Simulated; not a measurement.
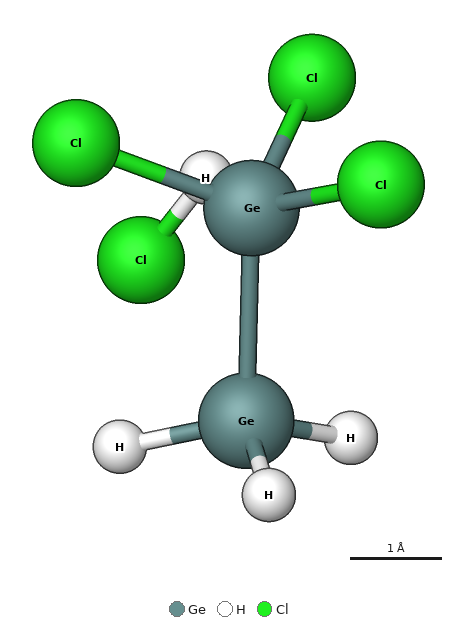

Figure 1. The structure as given in the input (ball-and-stick view, seen at an oblique angle). Sticks mark near contacts. Bond lengths as drawn: Cl–Ge 2.17 to 2.21 Å, Cl–H 1.31 Å, Ge–Ge 2.46 Å and Ge–H 1.54 to 1.55 Å.

# Nudged elastic band of Ge2H4Cl4

Ge2H4Cl4, computed with RKS PBE/def2-SVP.

One setting was made poor on purpose. It belongs to a series of runs on one base structure; here: band between the two ends.

**Input**
```yaml
crystal:
  periodic: [false, false, false]
  atoms:
    - { symbol: Ge, position_ang: [-0.159152, -0.199707, 0.202357] }
    - { symbol: Ge, position_ang: [-0.044763, -0.333271, 2.651492] }
    - { symbol: H, position_ang: [-0.68193, -1.705297, 2.984328] }
    - { symbol: H, position_ang: [1.43452, -0.270892, 3.076215] }
    - { symbol: H, position_ang: [-0.890643, 0.82733, 3.218314] }
    - { symbol: Cl, position_ang: [1.549989, -1.115915, -0.778813] }
    - { symbol: Cl, position_ang: [-0.295877, 1.859703, -0.58805] }
    - { symbol: Cl, position_ang: [-1.947552, -1.186558, -0.547776] }
    - { symbol: Cl, position_ang: [2.004846, 2.725839, 2.011018] }
    - { symbol: H, position_ang: [1.204262, 2.673167, 0.973316] }
basis:
  gaussian: { orbitals: def2-SVP }
hamiltonian:
  xc: pbe
neb:
  order_check: false
  images: 2
  f_tol: 0.03
  max_iterations: 60
  climbing: false
  final_atoms:
    - { symbol: Ge, position_ang: [0.96731666, 0.31857675, -0.87784082] }
    - { symbol: Ge, position_ang: [-0.53133728, 0.33773778, 3.51950029] }
    - { symbol: H, position_ang: [-1.73469364, -0.60349849, 3.77921556] }
    - { symbol: H, position_ang: [0.74015418, -0.50750368, 3.2662192] }
    - { symbol: H, position_ang: [-0.31129439, 1.24838587, 4.75320425] }
    - { symbol: Cl, position_ang: [1.85864, -0.0646792, -2.79489276] }
    - { symbol: Cl, position_ang: [-0.49762769, 1.87948698, -1.06783834] }
    - { symbol: Cl, position_ang: [0.01832096, -1.47536457, -0.16371919] }
    - { symbol: Cl, position_ang: [2.49239502, 0.9259635, 0.51003935] }
    - { symbol: H, position_ang: [-0.82817383, 1.21529404, 2.27851347] }
  initial_path:
    images:
      - { positions_ang: [[-0.159152, -0.199707, 0.202357], [-0.044763, -0.333271, 2.651492], [-0.68193, -1.705297, 2.984328], [1.43452, -0.270892, 3.076215], [-0.890643, 0.82733, 3.218314], [1.549989, -1.115915, -0.778813], [-0.295877, 1.859703, -0.58805], [-1.947552, -1.186558, -0.547776], [2.004846, 2.725839, 2.011018], [1.204262, 2.673167, 0.973316]] }
      - { positions_ang: [[-0.08572225, -0.01386868, 0.06196233], [0.0050307, -0.15728448, 2.70824825], [-1.13701183, -0.88979507, 3.17663598], [1.19899606, -0.83930376, 3.13726409], [-0.01837769, 1.15174155, 3.28516936], [1.86409964, -0.33877293, -0.79962588], [-0.80001299, 1.9274552, -0.60824894], [-1.43415745, -1.49846266, -0.72269209], [1.5769741, 2.22971647, 1.23705209], [1.00388169, 1.70297335, 1.72663581]] }
      - { positions_ang: [[0.2897673, 0.15889257, -0.29810361], [-0.15716072, 0.06638511, 2.99758435], [-1.48793304, -0.5225289, 3.4415985], [0.96754078, -0.91817432, 3.20059882], [0.17473852, 1.29209351, 3.79679945], [1.96698331, 0.01163901, -1.47165247], [-0.86726322, 1.93404986, -0.76817839], [-0.77886646, -1.59473151, -0.59467315], [1.73949044, 1.62975797, 0.73672587], [0.32640308, 1.2170157, 2.16170164]] }
      - { positions_ang: [[0.96731666, 0.31857675, -0.87784082], [-0.53133728, 0.33773778, 3.51950029], [-1.73469364, -0.60349849, 3.77921556], [0.74015418, -0.50750368, 3.2662192], [-0.31129439, 1.24838587, 4.75320425], [1.85864, -0.0646792, -2.79489276], [-0.49762769, 1.87948698, -1.06783834], [0.01832096, -1.47536457, -0.16371919], [2.49239502, 0.9259635, 0.51003935], [-0.82817383, 1.21529404, 2.27851347]] }
```

Machine: 4 threads of Arm Neoverse V1, 24 GiB of memory available, shared host.

Launch command:
```bash
dft run input.yaml --threads 4 --pin off --max-ram 5120MiB --backend cpu --events-out ev --progress --plain --runs-dir out
```

**Log**
```
Engine: dft, aarch64-unknown-linux-gnu
Functional definition: PBE
  parameter kappa = 0.804
  parameter beta = 0.06672455060314922
  exchange = pbe_x(kappa = kappa, mu = beta*pi^2/3)
  correlation = pbe_c(beta = beta)
1714 factors; their error is unknown
mean field evaluation 1: about -163126.8196 eV, gradient 3.4e1 eV
mean field evaluation 2: about -163124.7781 eV, gradient 4.8e1 eV
mean field evaluation 4: about -163128.5770 eV, gradient 1.5e0 eV
mean field evaluation 8: about -163128.5837 eV, gradient 3.2e-2 eV
mean field evaluation 16: about -163128.4686 eV, gradient 4.9e-5 eV
mean field -163128.46856235 eV, -5994.8606472192 hartree, gradient 4.9e-5 eV, S^2 0.000000; 0 other end points of the search recorded, 0 dependent functions left out
the calculation of the forces begins
reference -163128.46860109 eV, -5994.8606486426 hartree; 68, 68 occupied and 88, 88 virtual orbitals, 1714 factors
1714 factors; their error is unknown
mean field evaluation 32: about -163128.5390 eV, gradient 6.0e-5 eV
mean field -163128.53901398 eV, -5994.8632362685 hartree, gradient 6.0e-5 eV, S^2 0.000000; 0 other end points of the search recorded, 0 dependent functions left out
[... from here on the field's lines of each further geometry are left out, up to the last ...]
NEB iter   1: max|band force component| = 2.709e1 eV/Å  barrier→ = 6.1016 eV  barrier← = 6.1721 eV  Δτ_max = 0.1959 Å  (119 SCF iters)
NEB iter   2: max|band force component| = 6.449e0 eV/Å  barrier→ = 2.5172 eV  barrier← = 2.5877 eV  Δτ_max = 0.1920 Å  (61 SCF iters)
NEB iter   3: max|band force component| = 4.066e0 eV/Å  barrier→ = 1.4787 eV  barrier← = 1.5491 eV  Δτ_max = 0.2000 Å  (60 SCF iters)
NEB iter   4: max|band force component| = 1.536e0 eV/Å  barrier→ = 1.0475 eV  barrier← = 1.1180 eV  Δτ_max = 0.2000 Å  (59 SCF iters)
NEB iter   5: max|band force component| = 8.816e-1 eV/Å  barrier→ = 0.9078 eV  barrier← = 0.9782 eV  Δτ_max = 0.1993 Å  (58 SCF iters)
NEB iter   6: max|band force component| = 5.835e-1 eV/Å  barrier→ = 0.7918 eV  barrier← = 0.8623 eV  Δτ_max = 0.1891 Å  (56 SCF iters)
NEB iter   7: max|band force component| = 2.702e-1 eV/Å  barrier→ = 0.7716 eV  barrier← = 0.8421 eV  Δτ_max = 0.1866 Å  (56 SCF iters)
NEB iter   8: max|band force component| = 3.767e-1 eV/Å  barrier→ = 0.7731 eV  barrier← = 0.8435 eV  Δτ_max = 0.0988 Å  (54 SCF iters)
NEB iter   9: max|band force component| = 2.864e-1 eV/Å  barrier→ = 0.7374 eV  barrier← = 0.8079 eV  Δτ_max = 0.0987 Å  (53 SCF iters)
NEB iter  10: max|band force component| = 1.668e-1 eV/Å  barrier→ = 0.6973 eV  barrier← = 0.7678 eV  Δτ_max = 0.0991 Å  (54 SCF iters)
NEB iter  11: max|band force component| = 1.435e-1 eV/Å  barrier→ = 0.6381 eV  barrier← = 0.7086 eV  Δτ_max = 0.0991 Å  (54 SCF iters)
NEB iter  12: max|band force component| = 1.439e-1 eV/Å  barrier→ = 0.5706 eV  barrier← = 0.6411 eV  Δτ_max = 0.0500 Å  (53 SCF iters)
NEB iter  13: max|band force component| = 1.435e-1 eV/Å  barrier→ = 0.5470 eV  barrier← = 0.6175 eV  Δτ_max = 0.0250 Å  (49 SCF iters)
NEB iter  14: max|band force component| = 1.161e-1 eV/Å  barrier→ = 0.5356 eV  barrier← = 0.6060 eV  Δτ_max = 0.0249 Å  (49 SCF iters)
NEB iter  15: max|band force component| = 7.934e-2 eV/Å  barrier→ = 0.5303 eV  barrier← = 0.6008 eV  Δτ_max = 0.0499 Å  (51 SCF iters)
NEB iter  16: max|band force component| = 7.714e-2 eV/Å  barrier→ = 0.5093 eV  barrier← = 0.5797 eV  Δτ_max = 0.0995 Å  (50 SCF iters)
NEB iter  17: max|band force component| = 8.195e-2 eV/Å  barrier→ = 0.4629 eV  barrier← = 0.5333 eV  Δτ_max = 0.0499 Å  (49 SCF iters)
NEB iter  18: max|band force component| = 7.961e-2 eV/Å  barrier→ = 0.4437 eV  barrier← = 0.5141 eV  Δτ_max = 0.0412 Å  (49 SCF iters)
NEB iter  19: max|band force component| = 6.875e-2 eV/Å  barrier→ = 0.4295 eV  barrier← = 0.5000 eV  Δτ_max = 0.0235 Å  (49 SCF iters)
NEB iter  20: max|band force component| = 4.820e-2 eV/Å  barrier→ = 0.4217 eV  barrier← = 0.4922 eV  Δτ_max = 0.0212 Å  (49 SCF iters)
NEB iter  21: max|band force component| = 3.586e-2 eV/Å  barrier→ = 0.4142 eV  barrier← = 0.4846 eV  Δτ_max = 0.0222 Å  (50 SCF iters)
the calculation of the forces begins
reference -163128.10225332 eV, -5994.8471856106 hartree; 68, 68 occupied and 88, 88 virtual orbitals, 1714 factors
1714 factors; their error is unknown
mean field -163128.05814423 eV, -5994.8455646313 hartree, gradient 4.6e-5 eV, S^2 0.000000; 1 other end points of the search recorded, 0 dependent functions left out
the calculation of the forces begins
reference -163128.05818429 eV, -5994.8455661035 hartree; 68, 68 occupied and 88, 88 virtual orbitals, 1714 factors
NEB iter  22: max|band force component| = 2.121e-2 eV/Å  barrier→ = 0.4104 eV  barrier← = 0.4809 eV  Δτ_max = 0.0000 Å  (105 SCF iters)
```

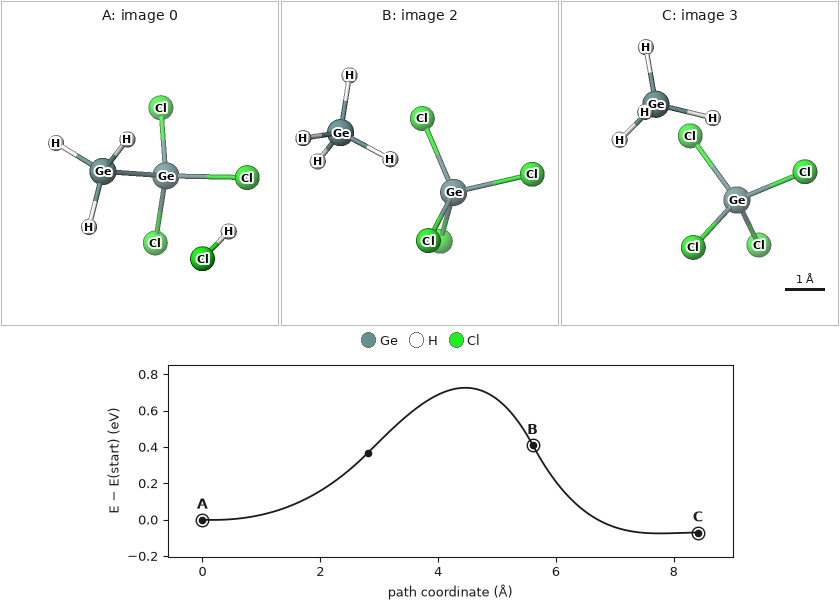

Figure 2. Images of the last band (counted from 0; ball-and-stick, seen at a tilt) above the energy along the path; the line is a cubic interpolation that uses the forces. The highest image is number 2, 0.410 eV above the start and 0.481 eV above the end; the end lies 0.070 eV below the start. The path is 8.41 Å long. The band converged in 22 iterations.

```
Total energy: -163128.05818429 eV, -5994.8455661035 hartree
Atom 0 at     0.485596     0.529271    -0.550399 Å, force     0.158139     0.159907    -0.200516 eV/Å
Atom 1 at    -0.079872     0.099862     3.239136 Å, force    -0.016731     0.106077     0.203869 eV/Å
Atom 2 at    -1.453475    -0.607605     3.182428 Å, force    -0.006991     0.057266     0.095475 eV/Å
Atom 3 at     1.021316    -0.903500     2.802205 Å, force    -0.026858     0.104743    -0.008005 eV/Å
Atom 4 at     0.241079     0.617394     4.650195 Å, force     0.004870    -0.111054     0.356099 eV/Å
Atom 5 at     2.035627    -0.543346    -1.573870 Å, force     0.031187    -0.022794    -0.248989 eV/Å
Atom 6 at    -0.814173     1.763180    -1.730830 Å, force     0.023816     0.027356    -0.219144 eV/Å
Atom 7 at    -0.832708    -1.038653     0.160666 Å, force     0.153402     0.192775     0.149043 eV/Å
Atom 8 at     1.611876     1.965155     0.640135 Å, force    -0.040028    -0.210946    -0.214396 eV/Å
Atom 9 at    -0.041568     1.392642     2.382734 Å, force    -0.280807    -0.303329     0.086564 eV/Å
Dipole moment:    -0.011467    -0.009475    -0.070478 e Å
this run last wrote the band of iteration 22 to [file]
```

**The last band as extended XYZ (Å, eV, eV/Å)**
```
10
Properties=species:S:1:pos:R:3:forces:R:3 image=0 energy=-163128.46856
Ge   -0.1592   -0.1997    0.2024    0.0002  -0.0138  -0.0228
Ge   -0.0448   -0.3333    2.6515    0.0033   0.0013   0.0138
H    -0.6819   -1.7053    2.9843    0.0033   0.0089  -0.0040
H     1.4345   -0.2709    3.0762   -0.0101  -0.0003  -0.0034
H    -0.8906    0.8273    3.2183    0.0065  -0.0061  -0.0036
Cl    1.5500   -1.1159   -0.7788   -0.0125   0.0112   0.0094
Cl   -0.2959    1.8597   -0.5880    0.0081  -0.0041   0.0078
Cl   -1.9476   -1.1866   -0.5478    0.0055   0.0026   0.0054
Cl    2.0048    2.7258    2.0110   -0.0142  -0.0042  -0.0141
H     1.2043    2.6732    0.9733    0.0099   0.0045   0.0115
10
Properties=species:S:1:pos:R:3:forces:R:3 image=1 energy=-163128.10221
Ge   -0.0284    0.0040    0.1019   -0.0785  -0.0973   0.1278
Ge   -0.0277   -0.2124    2.5907    0.0003  -0.0431  -0.1338
H    -1.4236   -0.7605    2.9625   -0.0152  -0.0372  -0.0414
H     1.0917   -1.2414    2.8534    0.0253  -0.0734   0.0163
H     0.2474    1.0334    3.4849   -0.0100   0.0841  -0.1970
Cl    1.8368   -0.4406   -0.9247   -0.0189   0.0236   0.1188
Cl   -0.9200    1.7115   -0.9094   -0.0164  -0.0052   0.1351
Cl   -1.3374   -1.6890   -0.3393   -0.0808  -0.1207  -0.0934
Cl    1.8594    2.5417    1.2756    0.0211   0.1013   0.1326
H     0.8756    2.3277    2.1068    0.1731   0.1681  -0.0649
10
Properties=species:S:1:pos:R:3:forces:R:3 image=2 energy=-163128.05814
Ge    0.4856    0.5293   -0.5504    0.1581   0.1599  -0.2005
Ge   -0.0799    0.0999    3.2391   -0.0167   0.1061   0.2039
H    -1.4535   -0.6076    3.1824   -0.0070   0.0573   0.0955
H     1.0213   -0.9035    2.8022   -0.0269   0.1047  -0.0080
H     0.2411    0.6174    4.6502    0.0049  -0.1111   0.3561
Cl    2.0356   -0.5433   -1.5739    0.0312  -0.0228  -0.2490
Cl   -0.8142    1.7632   -1.7308    0.0238   0.0274  -0.2191
Cl   -0.8327   -1.0387    0.1607    0.1534   0.1928   0.1490
Cl    1.6119    1.9652    0.6401   -0.0400  -0.2109  -0.2144
H    -0.0416    1.3926    2.3827   -0.2808  -0.3033   0.0866
10
Properties=species:S:1:pos:R:3:forces:R:3 image=3 energy=-163128.53901
Ge    0.9673    0.3186   -0.8778   -0.0007   0.0000   0.0023
Ge   -0.5313    0.3377    3.5195   -0.0059  -0.0228  -0.0104
H    -1.7347   -0.6035    3.7792    0.0175   0.0155   0.0011
H     0.7402   -0.5075    3.2662   -0.0095   0.0103   0.0080
H    -0.3113    1.2484    4.7532   -0.0032  -0.0042  -0.0077
Cl    1.8586   -0.0647   -2.7949    0.0002  -0.0014  -0.0026
Cl   -0.4976    1.8795   -1.0678    0.0027  -0.0029   0.0021
Cl    0.0183   -1.4754   -0.1637    0.0006   0.0069   0.0000
Cl    2.4924    0.9260    0.5100   -0.0041  -0.0009  -0.0010
H    -0.8282    1.2153    2.2785    0.0024  -0.0005   0.0081
```

**Results in brief**

| quantity | value |
| --- | --- |
| outcome | converged |
| highest image above the start | 0.410 eV |
| highest image above the end | 0.481 eV |
| wall time | 2.1 min (CPU time 7.7 min) |
| peak memory | 0.28 GiB |

A deliberately poor setting: few images. Whether the highest image is a saddle point, and of what order, was not checked.
